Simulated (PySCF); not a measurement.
```xyz
15
charge 0, multiplicity 1
C    -2.4265    0.1876    0.6065
C    -1.6133    0.1047   -0.6294
C    -0.2890    0.2540   -0.7348
C     0.6426    0.5330    0.3629
O     0.3749    0.6810    1.5243
O     1.9509    0.6605   -0.0817
C     2.6750   -0.5517   -0.1236
H    -2.9947   -0.7340    0.7329
H    -3.1488    0.9981    0.5070
H    -1.8085    0.3611    1.4804
H    -2.1737   -0.0982   -1.5360
H     0.1838    0.1797   -1.7047
H     3.6422   -0.3110   -0.5602
H     2.1650   -1.2954   -0.7474
H     2.8157   -0.9613    0.8820
```

Geometry: an image of a reaction path computed with GFN2-xTB, not a minimum.

Work out the structure from the coordinates.

The molecule is C5H8O2. As SMILES it reads `C/C=C\C(=O)OC`. It has no ring. Among its groups: ester, alkene. Coordination: 2 C tetrahedral; 3 C trigonal planar; 1 O bent.

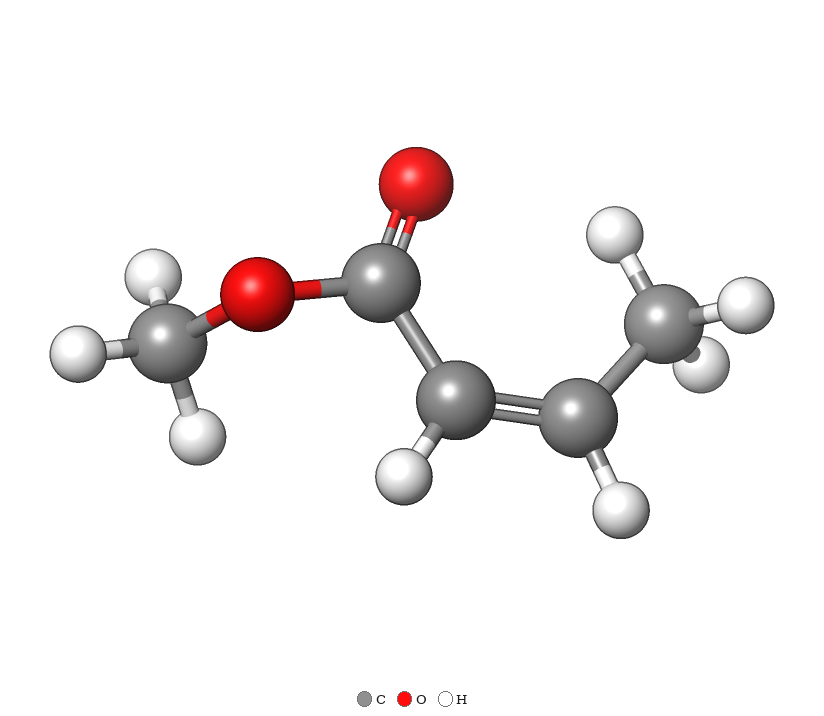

The PBE0/pcSseg-1 NMR shielding run behind this (15 atoms in its input) took 11 s of wall time on one thread of Intel Xeon 6975P-C, with a peak memory of 0.79 GiB. The host was shared with other jobs, which can slow a run.
